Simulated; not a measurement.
Run report: CH₃FSi, geometry relaxation

The run: geometry relaxation of CH₃FSi. Method and program: B3LYP/def2-SVP, RKS.

Figures and captions count atoms from 1; the log counts them from 0 in places.

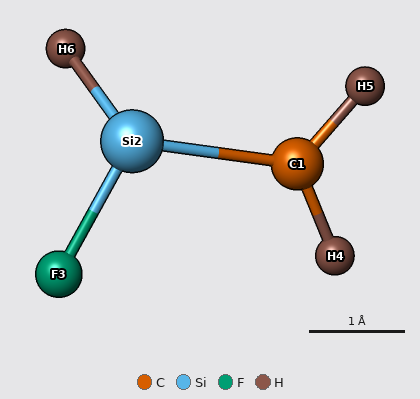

**Figure 1.** The structure as given in the input (ball-and-stick view, seen on its broad side; atoms are numbered from 1 in the order of the input). Bond lengths as drawn: C–H 1.09 Å, C–Si 1.83 Å, F–Si 1.60 Å and H–Si 1.49 Å.

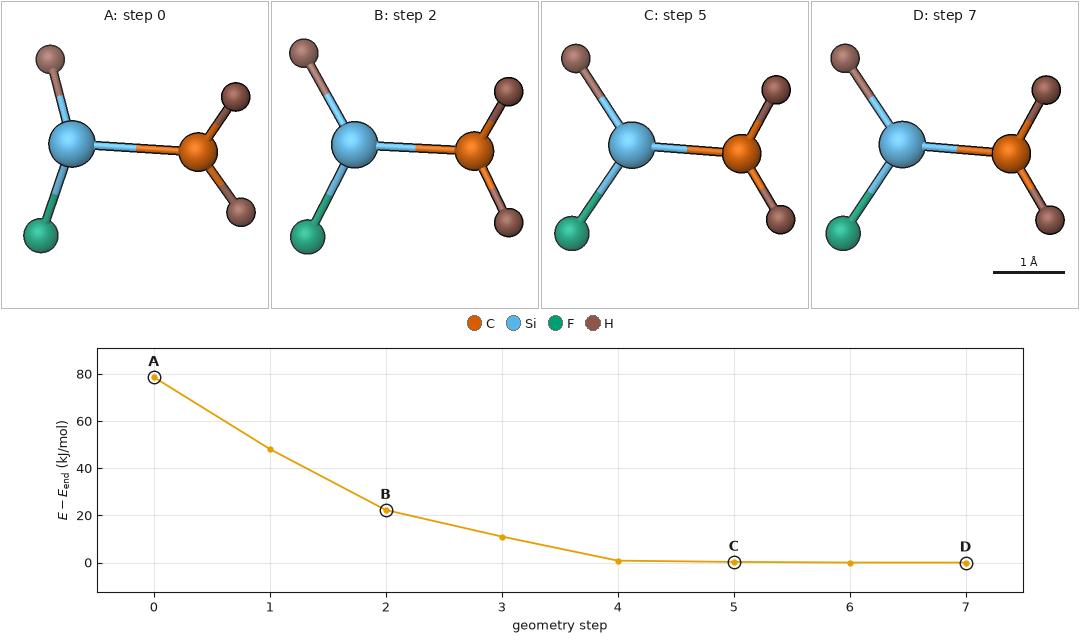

**Figure 2.** Frames of the relaxation (ball-and-stick view, seen at a tilt) above the curves, on which the letters mark them (the first geometry is step 0 here and step 1 in the log).

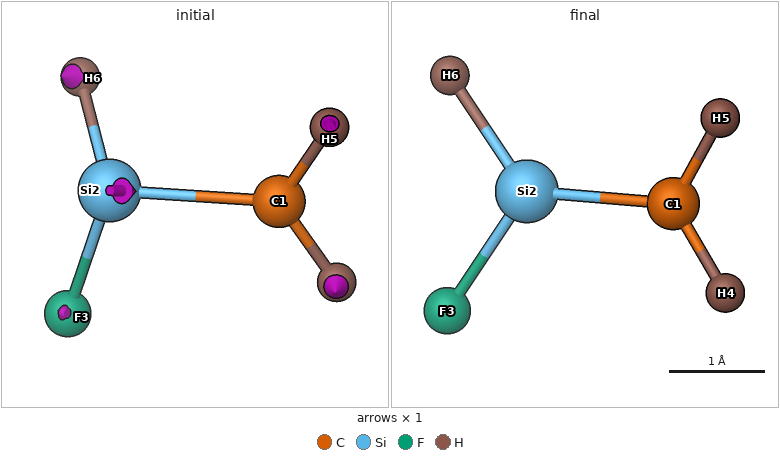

**Figure 3.** Before (left) and after (right) the relaxation, at one scale (ball-and-stick view, seen at a tilt). The pink arrows give the displacements, at true length. Si2 moves most after the best rigid fit: 0.45 Å. Largest moves by element: Si 0.45 Å, H 0.38 Å, F 0.15 Å, C 0.06 Å. Among the contacts that change: C1–Si2 1.828 → 1.693 Å, Si2–F3 1.601 → 1.621 Å, Si2–H6 1.486 → 1.474 Å, C1–H4 1.085 → 1.092 Å. Among the angles that change: C1–Si2–H6 111.6° → 127.7°, C1–Si2–F3 109.0° → 124.0°, Si2–C1–H5 122.3° → 119.2°. The energy falls by 78.6 kJ/mol in 7 geometry steps. The largest force component goes from 2.8 to 0.0096 eV/Å. (Atoms are counted from 1 in the order of the input.)

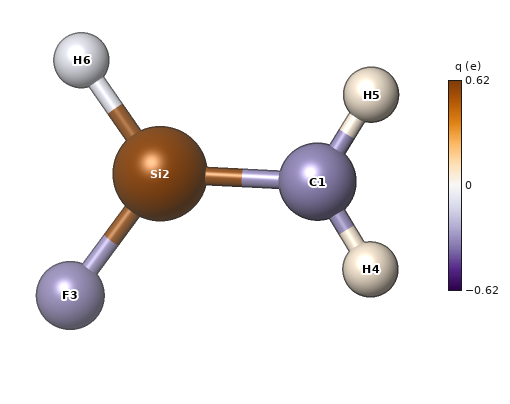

**Figure 4.** Mulliken charges, as the colour of each atom (ball-and-stick view, seen on its broad side; atoms are numbered from 1 in the order of the input). By element: C −0.32, Si +0.59, F −0.32 and H −0.07 to +0.06 e.

The input that produced these results follows, with the program's output.

Input
```yaml
crystal:
  periodic: [false, false, false]
  atoms:
    - symbol: C
      position_ang: [-0.871900, 0.281100, -0.615800]
    - symbol: Si
      position_ang: [0.588600, -0.157300, 0.392500]
    - symbol: F
      position_ang: [0.652600, -1.749500, 0.550500]
    - symbol: H
      position_ang: [-1.536000, -0.466000, -1.038500]
    - symbol: H
      position_ang: [-1.136000, 1.310700, -0.837900]
    - symbol: H
      position_ang: [0.509900, 0.430600, 1.755300]
basis:
  gaussian:
    orbitals: def2-SVP
relax: {}
hamiltonian:
  xc: {name: B3LYP}
```

Launched with:
```bash
dft run molecule.yaml --threads 1 --pin off --max-ram 3480MiB --events-out events.jsonl --progress --plain --runs-dir runs
```

What the program printed
```
The last accepted step is kept in runs//last_step.txt (removed where the run ends without a failure and the disk answers)
Functional definition: B3LYP
  name "B3LYP"
  parameter a0 = 0.2
  parameter ax = 0.72
  parameter ac = 0.81
  exchange = (1 - a0 - ax)*slater_x + ax*b88_x + a0*exact_x
  correlation = (1 - ac)*vwn_rpa_c + ac*lyp_c
639 factors; integrals over basis functions are off by at most 4.3e-4 eV
mean field evaluation 1: about -11663.3147 eV, gradient 6.3e1 eV
mean field evaluation 2: about -11636.5096 eV, gradient 1.0e2 eV
mean field evaluation 4: about -11672.8866 eV, gradient 2.2e1 eV
mean field evaluation 8: about -11674.4446 eV, gradient 6.4e-2 eV
mean field -11674.44305903 eV, -429.0278691975 hartree, gradient 3.7e-5 eV, S^2 0.000000; 0 other end points of the search recorded, 0 dependent functions left out
the calculation of the forces begins
reference -11674.44325994 eV, -429.0278765808 hartree; 16, 16 occupied and 45, 45 virtual orbitals, 639 factors
relax step   1: F+E_penalty+E_count = -11674.44305903 eV  Δ(F+E_penalty+E_count) = +0.000e0 eV  max|allowed force component| = 2.788e0 eV/Å  Δτ_max = 0.0000 Å  (24 SCF iters, accepted)
these checks for a lower state are left out or cut short: starts, cluster_reference, orbital_swaps, neighbouring_geometries, increment
639 factors; integrals over basis functions are off by at most 4.2e-4 eV
mean field evaluation 16: about -11674.3204 eV, gradient 1.1e1 eV
mean field -11674.75873239 eV, -429.0394699796 hartree, gradient 1.1e-5 eV, S^2 0.000000; 0 other end points of the search recorded, 0 dependent functions left out
the calculation of the forces begins
reference -11674.75892859 eV, -429.0394771899 hartree; 16, 16 occupied and 45, 45 virtual orbitals, 639 factors
relax step   2: F+E_penalty+E_count = -11674.75873239 eV  Δ(F+E_penalty+E_count) = -3.157e-1 eV  max|allowed force component| = 1.932e0 eV/Å  Δτ_max = 0.1950 Å  (29 SCF iters, accepted)
these checks for a lower state are left out or cut short: starts, cluster_reference, orbital_swaps, neighbouring_geometries, increment
639 factors; integrals over basis functions are off by at most 3.8e-4 eV
mean field -11675.02680538 eV, -429.0493214804 hartree, gradient 1.3e-5 eV, S^2 0.000000; 0 other end points of the search recorded, 0 dependent functions left out
the calculation of the forces begins
reference -11675.02700232 eV, -429.0493287176 hartree; 16, 16 occupied and 45, 45 virtual orbitals, 639 factors
relax step   3: F+E_penalty+E_count = -11675.02680538 eV  Δ(F+E_penalty+E_count) = -2.681e-1 eV  max|allowed force component| = 1.286e0 eV/Å  Δτ_max = 0.1943 Å  (29 SCF iters, accepted)
these checks for a lower state are left out or cut short: starts, cluster_reference, orbital_swaps, neighbouring_geometries, increment
639 factors; integrals over basis functions are off by at most 3.3e-4 eV
mean field evaluation 32: about -11675.1433 eV, gradient 1.1e-5 eV
mean field -11675.14332729 eV, -429.0536035817 hartree, gradient 1.7e-5 eV, S^2 0.000000; 0 other end points of the search recorded, 0 dependent functions left out
the calculation of the forces begins
reference -11675.14352330 eV, -429.0536107847 hartree; 16, 16 occupied and 45, 45 virtual orbitals, 639 factors
relax step   4: F+E_penalty+E_count = -11675.14332729 eV  Δ(F+E_penalty+E_count) = -1.165e-1 eV  max|allowed force component| = 2.170e0 eV/Å  Δτ_max = 0.2000 Å  (28 SCF iters, accepted)
these checks for a lower state are left out or cut short: starts, cluster_reference, orbital_swaps, neighbouring_geometries, increment
639 factors; integrals over basis functions are off by at most 3.3e-4 eV
mean field -11675.24935854 eV, -429.0575001580 hartree, gradient 5.6e-5 eV, S^2 0.000000; 0 other end points of the search recorded, 0 dependent functions left out
the calculation of the forces begins
reference -11675.24955570 eV, -429.0575074037 hartree; 16, 16 occupied and 45, 45 virtual orbitals, 639 factors
relax step   5: F+E_penalty+E_count = -11675.24935854 eV  Δ(F+E_penalty+E_count) = -1.060e-1 eV  max|allowed force component| = 3.931e-1 eV/Å  Δτ_max = 0.0771 Å  (25 SCF iters, accepted)
these checks for a lower state are left out or cut short: starts, cluster_reference, orbital_swaps, neighbouring_geometries, increment
639 factors; integrals over basis functions are off by at most 3.3e-4 eV
mean field -11675.25496334 eV, -429.0577061307 hartree, gradient 1.1e-5 eV, S^2 0.000000; 0 other end points of the search recorded, 0 dependent functions left out
the calculation of the forces begins
reference -11675.25516076 eV, -429.0577133858 hartree; 16, 16 occupied and 45, 45 virtual orbitals, 639 factors
relax step   6: F+E_penalty+E_count = -11675.25496334 eV  Δ(F+E_penalty+E_count) = -5.605e-3 eV  max|allowed force component| = 2.498e-1 eV/Å  Δτ_max = 0.0417 Å  (23 SCF iters, accepted)
these checks for a lower state are left out or cut short: starts, cluster_reference, orbital_swaps, neighbouring_geometries, increment
639 factors; integrals over basis functions are off by at most 3.3e-4 eV
mean field -11675.25771826 eV, -429.0578073722 hartree, gradient 1.2e-5 eV, S^2 0.000000; 0 other end points of the search recorded, 0 dependent functions left out
the calculation of the forces begins
reference -11675.25791537 eV, -429.0578146159 hartree; 16, 16 occupied and 45, 45 virtual orbitals, 639 factors
relax step   7: F+E_penalty+E_count = -11675.25771826 eV  Δ(F+E_penalty+E_count) = -2.755e-3 eV  max|allowed force component| = 4.811e-2 eV/Å  Δτ_max = 0.0197 Å  (24 SCF iters, accepted)
these checks for a lower state are left out or cut short: starts, cluster_reference, orbital_swaps, neighbouring_geometries, increment
639 factors; integrals over basis functions are off by at most 3.3e-4 eV
mean field -11675.25780229 eV, -429.0578104603 hartree, gradient 1.3e-5 eV, S^2 0.000000; 0 other end points of the search recorded, 0 dependent functions left out
the calculation of the forces begins
reference -11675.25799943 eV, -429.0578177048 hartree; 16, 16 occupied and 45, 45 virtual orbitals, 639 factors
relax step   8: F+E_penalty+E_count = -11675.25780229 eV  Δ(F+E_penalty+E_count) = -8.403e-5 eV  max|allowed force component| = 9.567e-3 eV/Å  Δτ_max = 0.0041 Å  (21 SCF iters, accepted)
639 factors; integrals over basis functions are off by at most 3.3e-4 eV
mean field evaluation 64: about -11675.2578 eV, gradient 1.1e-1 eV
mean field -11675.25780229 eV, -429.0578104603 hartree, gradient 1.3e-5 eV, S^2 0.000000; 1 other end points of the search recorded, 0 dependent functions left out
the calculation of the forces begins
reference -11675.25799943 eV, -429.0578177048 hartree; 16, 16 occupied and 45, 45 virtual orbitals, 639 factors
Total energy: -11675.25799943 eV, -429.0578177048 hartree
Atom 0 at    -0.922603     0.255332    -0.620710 Å, force     0.000875    -0.002375     0.003571 eV/Å
Atom 1 at     0.183244    -0.264217     0.551426 Å, force     0.001576     0.009567     0.008408 eV/Å
Atom 2 at     0.706283    -1.792795     0.689390 Å, force     0.001419    -0.008892    -0.003664 eV/Å
Atom 3 at    -1.367479    -0.399246    -1.373318 Å, force    -0.001628    -0.003544    -0.003523 eV/Å
Atom 4 at    -1.223270     1.306892    -0.641076 Å, force     0.001377     0.004441    -0.000180 eV/Å
Atom 5 at     0.831025     0.543633     1.600388 Å, force    -0.003620     0.000803    -0.004611 eV/Å
Dipole moment:     0.033279     0.211745     0.109269 e Å
```

Trajectory as extended XYZ (Å, eV, eV/Å), 8 frames, from step=1 to step=8
```
6
Properties=species:S:1:pos:R:3:forces:R:3 step=1 energy=-11674.44306
C    -0.8719    0.2811   -0.6158    1.5390  -0.0813   1.9890
Si    0.5886   -0.1573    0.3925   -2.7879   0.9784  -1.2784
F     0.6526   -1.7495    0.5505    0.4743  -1.1904   0.2255
H    -1.5360   -0.4660   -1.0385    0.2250  -0.3730  -0.6821
H    -1.1360    1.3107   -0.8379    0.0468   0.3453  -0.1520
H     0.5099    0.4306    1.7553    0.5028   0.3211  -0.1020
6
Properties=species:S:1:pos:R:3:forces:R:3 step=2 energy=-11674.75873
C    -0.9957    0.2868   -0.4652    0.5422  -0.7853  -1.4105
Si    0.4749   -0.1853    0.4127   -1.9318   0.4823   0.0633
F     0.6731   -1.7857    0.5686    0.3292  -0.2493   0.1387
H    -1.4541   -0.4740   -1.2057    0.6845   1.0128   1.0573
H    -1.1226    1.3226   -0.8548   -0.0755  -0.3652   0.5238
H     0.6316    0.4852    1.7505    0.4514  -0.0953  -0.3726
6
Properties=species:S:1:pos:R:3:forces:R:3 step=3 energy=-11675.02680
C    -1.0088    0.2487   -0.5351    0.7235  -0.0072  -0.6259
Si    0.3372   -0.2286    0.4854   -1.2861   0.5640   0.0226
F     0.6518   -1.8207    0.6353    0.2042   0.2705   0.1090
H    -1.3660   -0.4451   -1.3603    0.3352   0.6943   0.9805
H    -1.2160    1.3375   -0.7380    0.1595  -0.9363   0.3293
H     0.8090    0.5579    1.7189   -0.1363  -0.5854  -0.8156
6
Properties=species:S:1:pos:R:3:forces:R:3 step=4 energy=-11675.14333
C    -0.9316    0.2174   -0.5919   -1.6164   0.8666  -1.8763
Si    0.1447   -0.2668    0.5241    2.1702  -1.2883   2.0084
F     0.7531   -1.7737    0.6931   -0.2579   0.2908  -0.0505
H    -1.4070   -0.3693   -1.3713   -0.0849  -0.1496  -0.1263
H    -1.1259    1.2894   -0.6198   -0.2081   0.1917   0.0299
H     0.7738    0.5525    1.5719   -0.0030   0.0888   0.0148
6
Properties=species:S:1:pos:R:3:forces:R:3 step=5 energy=-11675.24936
C    -0.9299    0.2391   -0.6286    0.0947   0.1170   0.1414
Si    0.1994   -0.2668    0.5337   -0.0125  -0.3931   0.0336
F     0.7296   -1.8011    0.7220   -0.1352   0.3782  -0.1073
H    -1.4032   -0.3722   -1.3981    0.0491  -0.0907   0.0111
H    -1.2022    1.3010   -0.6213    0.0146  -0.0285  -0.0119
H     0.8135    0.5497    1.5985   -0.0108   0.0172  -0.0669
6
Properties=species:S:1:pos:R:3:forces:R:3 step=6 energy=-11675.25496
C    -0.9282    0.2562   -0.6200    0.1340  -0.0579   0.1218
Si    0.1936   -0.2667    0.5403   -0.0271  -0.1700   0.0169
F     0.7173   -1.8013    0.7025   -0.1030   0.2498  -0.0783
H    -1.3753   -0.3906   -1.3732   -0.0448  -0.0796  -0.0865
H    -1.2201    1.3093   -0.6422    0.0096   0.0404   0.0191
H     0.8199    0.5427    1.5988    0.0314   0.0172   0.0070
6
Properties=species:S:1:pos:R:3:forces:R:3 step=7 energy=-11675.25772
C    -0.9236    0.2562   -0.6193    0.0196  -0.0207   0.0082
Si    0.1834   -0.2630    0.5528   -0.0017  -0.0481  -0.0197
F     0.7065   -1.7936    0.6879   -0.0180   0.0452  -0.0050
H    -1.3666   -0.3994   -1.3720   -0.0022  -0.0134  -0.0040
H    -1.2244    1.3069   -0.6450   -0.0016   0.0256   0.0112
H     0.8319    0.5424    1.6017    0.0039   0.0115   0.0093
6
Properties=species:S:1:pos:R:3:forces:R:3 step=8 energy=-11675.25780
C    -0.9226    0.2553   -0.6207    0.0009  -0.0024   0.0036
Si    0.1832   -0.2642    0.5514    0.0016   0.0096   0.0084
F     0.7063   -1.7928    0.6894    0.0014  -0.0089  -0.0037
H    -1.3675   -0.3992   -1.3733   -0.0016  -0.0035  -0.0035
H    -1.2233    1.3069   -0.6411    0.0014   0.0044  -0.0002
H     0.8310    0.5436    1.6004   -0.0036   0.0008  -0.0046
```

Key numbers

| quantity | value |
| --- | --- |
| outcome | converged |
| total energy | −429.057818 hartree |
| basis functions | 61 |
| largest force | 0.013 eV/Å |
| SCF solution under orbital rotations | stable |
| dipole moment | 1.16 D |
| hardware | 1 thread of Arm Neoverse V1, 24 GiB of memory available, shared host |
| wall time | 14 s |
| peak memory | 0.12 GiB |
